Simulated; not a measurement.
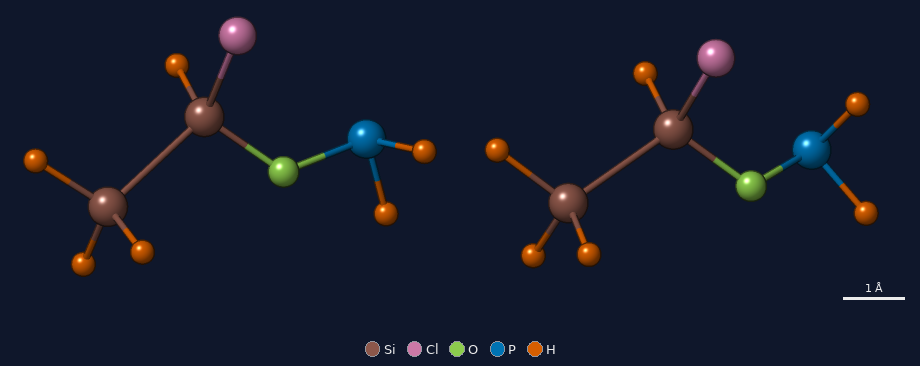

Two geometries of Si₂PH₆OCl, drawn at one scale. One is the start of a relaxation, the other its converged end. A ball-and-stick model, seen at a tilt.

Theory: RKS B3LYP-D4/6-31G* in the program. Set-up: no spin polarisation; force threshold 0.015 eV/Å; at most 40 steps.

Q: Which of the two is the end point?

A: The left one is the relaxed one. The run was meant to prepare an end point of a later path (inversion) calculation, from a guessed geometry; whether the relaxed structure still is that end point isn't judged here. The energy falls by 12.0 kcal/mol in 17 accepted moves (22 points after the start). The largest force component goes from 3 to 0.011 eV/Å. The line search rejected the trial steps at points 7, 8, 14, 15, 17 of the run, counted from 0. The forces were under the threshold at step 18 (counted from 0), but the run went on from there. The largest move after the best rigid fit is that of an H atom, 0.95 Å. By element the largest moves are H 0.95 Å, Cl 0.48 Å, P 0.37 Å, O 0.27 Å, Si 0.26 Å. Near-neighbour distances that change, for instance: O–P 1.575 → 1.688 Å, Si–Si 2.268 → 2.336 Å, Cl–Si 2.026 → 2.092 Å, H–Si 1.432 → 1.486 Å. Among the angles between lasting bonds that change: Si–O–P 117.7° → 126.7°, Si–Si–O 112.9° → 106.8°, H–Si–H 103.2° → 109.1°. Among other motions, groups turn about O–P by about 30°.

Cost: the B3LYP-D4/6-31G* relaxation behind this (11 atoms in its input) needed 74 s (wall time) on 2 threads of Intel Xeon Platinum 8488C (Sapphire Rapids), with a peak memory of 0.28 GiB. Command: `dft run input.yaml --threads 2 --pin off --max-ram 3072MiB --backend cpu --events-out ev --progress --plain --runs-dir out`. The host was shared, and the program was a development build.
